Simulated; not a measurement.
ZnCrC6N6, 56 atoms, a = 10.65 Å, b = 10.65 Å, c = 10.65 Å, α = 90.00°, β = 90.00°, γ = 90.00°.

Space group Fm-3m; a structure generated by program, which may or may not match a known phase; spin-polarised.

Level of theory: DFT PBE, scalar-relativistic, plane waves, PAW.

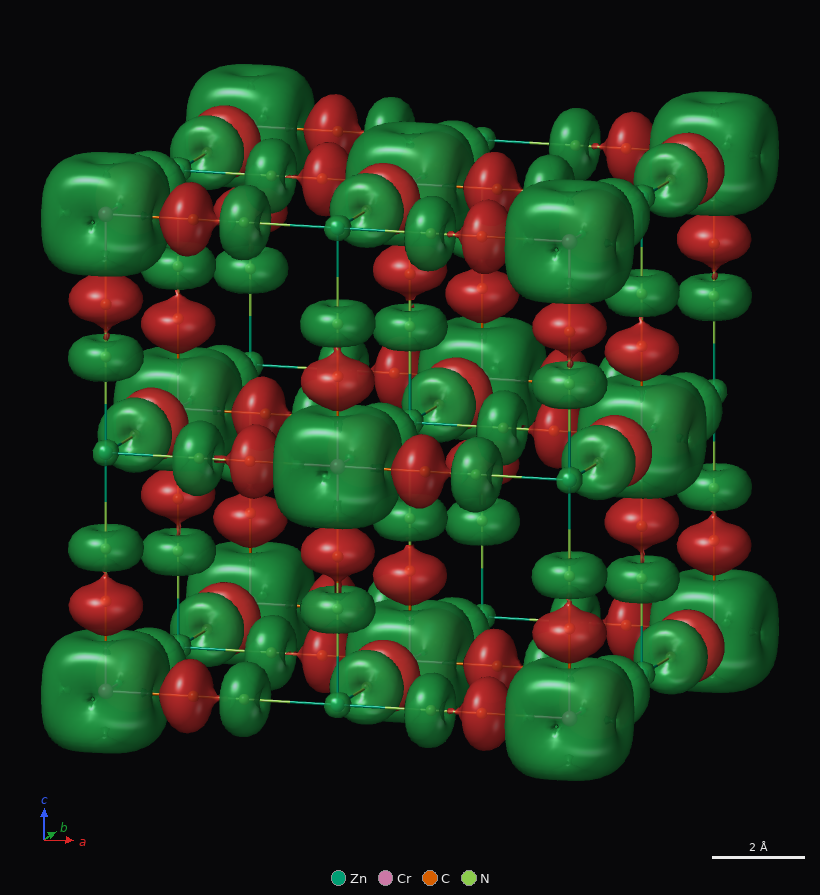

ZnCrC6N6. Isosurfaces of the magnetisation density (up minus down) at +0.01 (green) and −0.01 e/Å³ (red), seen slightly off an axis. Sticks mark near contacts.

The density is the valence pseudo-density of a PAW calculation; it isn't the true density close to the nuclei.

Which atoms carry the moments, and with what signs?

Answer. The largest spin moments sit on Cr: +1.6 μB (×4) in one cell of 56 atoms: parallel main moments, as they must be, since the calculation's own cell holds one magnetic site. The cell of the calculation (14 atoms) carries 2.0 μB of net spin moment.

Timing: the PBE cell relaxation behind this (14 atoms in its input) took 47 s on one thread of AMD EPYC 9R45 (Zen 5), with a peak memory of 0.94 GiB. The host was shared with other jobs. The program was a development build.
